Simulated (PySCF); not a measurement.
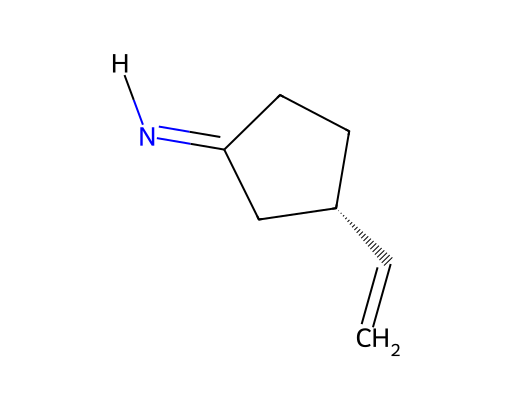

Skeletal drawing of a molecule.

Transcribe the drawing into SMILES.

[H]/N=C1\CC[C@H](C=C)C1

What is the molecular formula?

C7H11N.

An optimisation with GFN2-xTB gave a structure of which point group?

C1.

The parts below concern this one geometry. Atoms keep their numbers from picture to picture. The computed structure is the end point of a GFN2-xTB optimisation. No frequency run is at hand to confirm it as a minimum.

## Shape

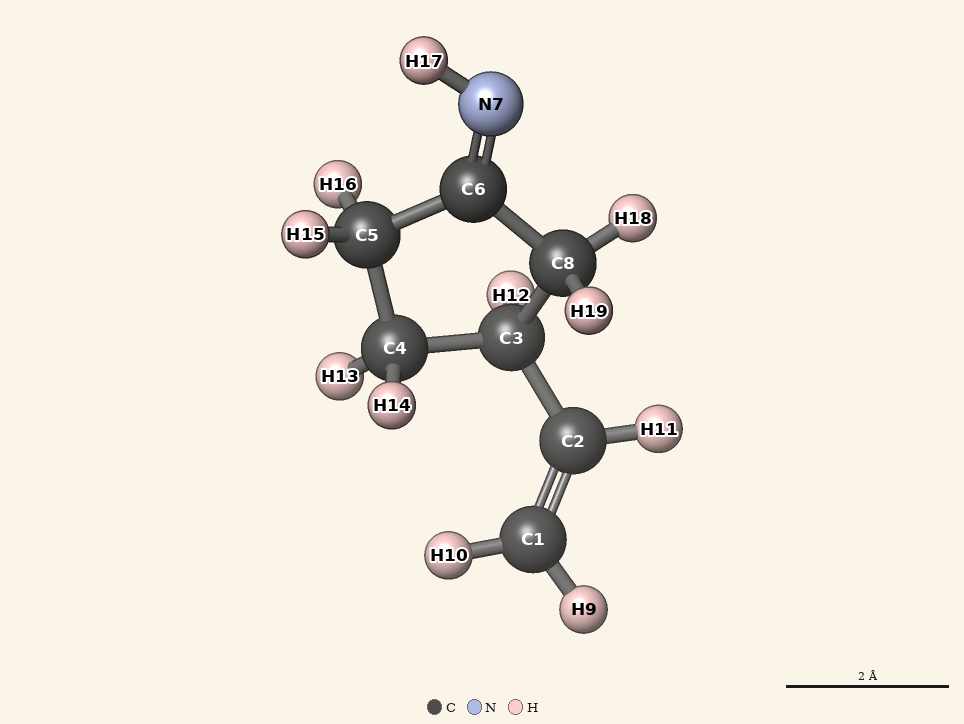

Atoms carry their numbers in the input. No frequency run is at hand to confirm it as a minimum.

Which atoms are bonded, and how long are the bonds? Leave out bonds to hydrogen.

```json
{"bond": "C1–C2", "length (Å)": "1.320", "order": "double"}
{"bond": "C2–C3", "length (Å)": "1.497", "order": "single"}
{"bond": "C3–C4", "length (Å)": "1.532", "order": "single"}
{"bond": "C3–C8", "length (Å)": "1.537", "order": "single"}
{"bond": "C4–C5", "length (Å)": "1.527", "order": "single"}
{"bond": "C5–C6", "length (Å)": "1.513", "order": "single"}
{"bond": "C6–N7", "length (Å)": "1.255", "order": "double"}
{"bond": "C6–C8", "length (Å)": "1.501", "order": "single"}
```

## Ring current

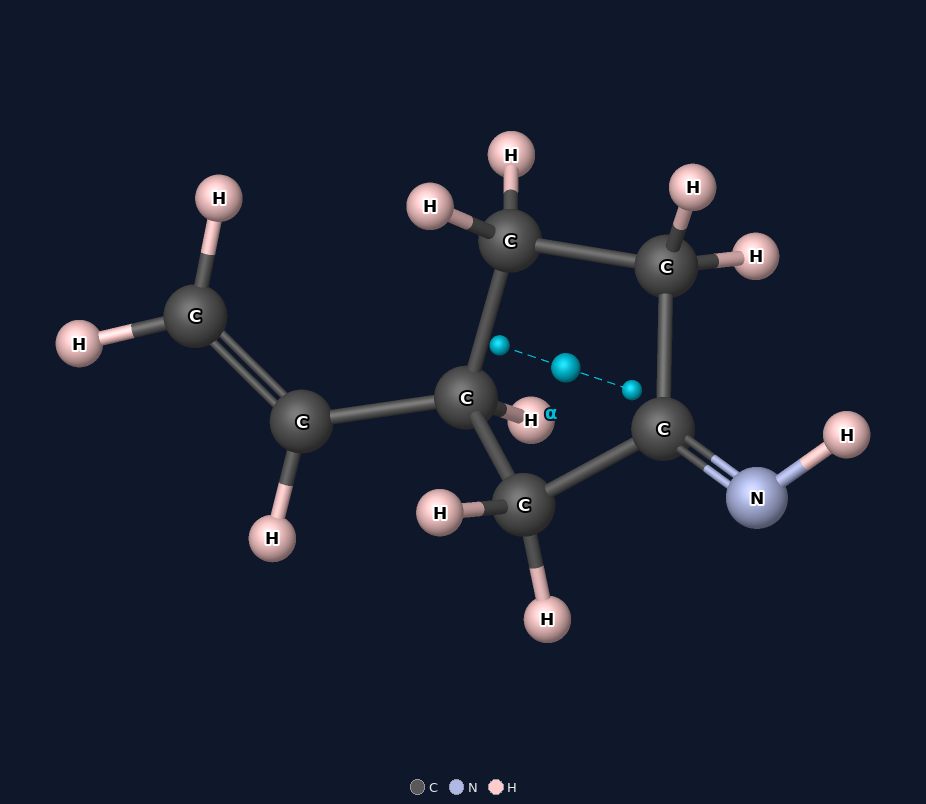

The small points mark where nucleus-independent chemical shifts (NICS) were computed: at the centre of each lettered ring and 1 Å above and below it. No frequency run is at hand to confirm it as a minimum. Properties computed with GIAO PBE0/pcSseg-1 NMR shielding, non-relativistic, gas phase (PySCF 2.14.0).

Give NICS(0), NICS(1) and the out-of-plane component NICS(1)zz for each ring (means of the two sides).

```tsv
ring	members	NICS(0)	NICS(1)	NICS(1)zz
α	C5	−1.3	−3.1	−1.9
```

Values in ppm.

What do the values say about the ring currents?

Ring α: weak, as in a non-aromatic ring. NICS is one index among several.

## NMR shielding

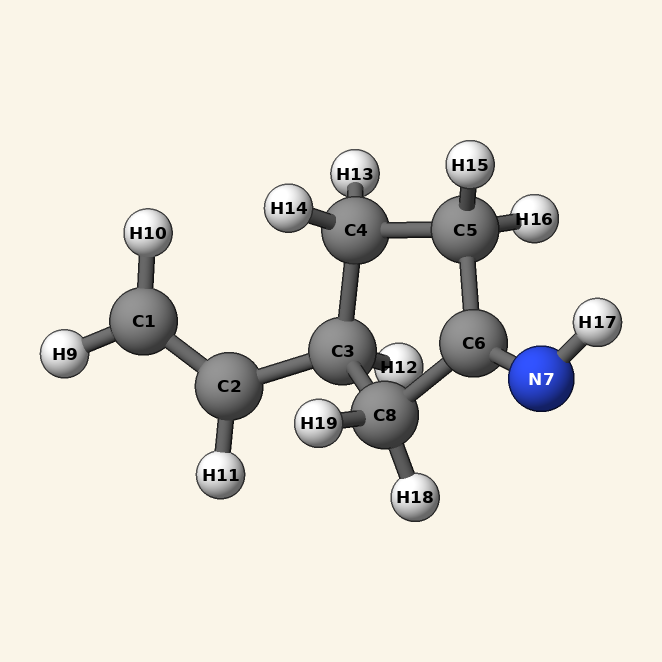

No frequency run is at hand to confirm it as a minimum. Properties computed with GIAO PBE0/pcSseg-1 NMR shielding, non-relativistic, gas phase (PySCF 2.14.0). Principal shieldings σ11 ≤ σ22 ≤ σ33, span Ω = σ33 − σ11, skew κ = 3(σiso − σ22)/Ω.

Give the shielding tensors of the N atoms.

| atom | σ11 | σ22 | σ33 | σiso | Ω | κ |
| --- | --- | --- | --- | --- | --- | --- |
| N7 | −379.2 | −64.9 | 227.8 | −72.1 | 606.9 | −0.04 |

Shieldings and span in ppm.

## Electronic properties

No frequency run is at hand to confirm it as a minimum. Properties computed with PBE0/def2-SVPD, gas phase (PySCF 2.14.0). Excitations: vertical, linear response.

What does the calculation give?

- dipole moment: 2.22 D
- HOMO energy (Kohn–Sham orbital): −7.09 eV
- LUMO energy (Kohn–Sham orbital): −0.10 eV
- HOMO–LUMO gap: 7.00 eV
- mean static polarisability: 87.5 bohr³
- lowest vertical singlet excitation: 5.11 eV
- its oscillator strength: 0.002
- brightest of the 6 lowest singlets: 7.31 eV
- its oscillator strength: 0.10

Wall time of the runs with 19 atoms in the input: PBE0/pcSseg-1 NMR shielding, 71 s; TDDFT PBE0/def2-SVPD, 1.8 min. They ran on one thread of Arm Neoverse N1. The times give a sense of scale, and aren't a controlled comparison. The hosts were shared with other jobs.
